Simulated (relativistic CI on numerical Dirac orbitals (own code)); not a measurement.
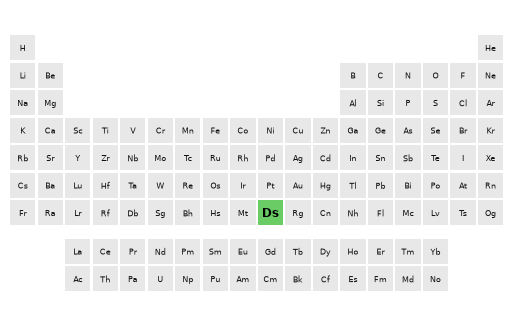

*The place of darmstadtium in the periodic table.*

## Run report: Ds³⁺, relativistic CI calculation

System: Ds³⁺.
Method: Dirac-Coulomb-Breit CI, KLI orbitals optimised for each configuration, model QED (radiative potential, 1s self-energy scaled to tabulated hydrogen-like ionisation energies), numerical settings as typed (relativistic CI on numerical Dirac orbitals, in-house).

## Input
```
atom Ds  Z=110  charge=3  electrons=107
nucleus A=282  rms_radius_fm=6.0522
hamiltonian dirac-coulomb  breit=on  qed=on  c_scale=1
orbitals kli  potential=per-configuration
slater_scale 1
correlation none
mixing on
grid step=0.0125 r_max=98.4
scf mixing=0.4 start=green max_iterations=68 tolerance=2e-08 node_fill=0.05
configurations
  [Rn] 5f14 6d5 7s2
  [Rn] 5f14 6d6 7s
  [Rn] 5f14 6d7
  [Rn] 5f14 6d6 7p
  [Rn] 5f14 6d6 8s 9s
end
```

Launched within a batch (the task file carries these settings):
```bash
python <driver script> task.json out
```

The program writes its results to a structured record and prints no log; tables and figures of this report are taken from that record.

## Outcome

| quantity | value |
| --- | --- |
| outcome | refused by the program |
| hardware | 1 CPU thread, shared host |

## What went wrong

One thing in this input was made wrong on purpose: configuration. The program refused the input; the driver noted: configuration [Rn] 5f14 6d6 8s 9s has 108 electrons, the ion has 107.
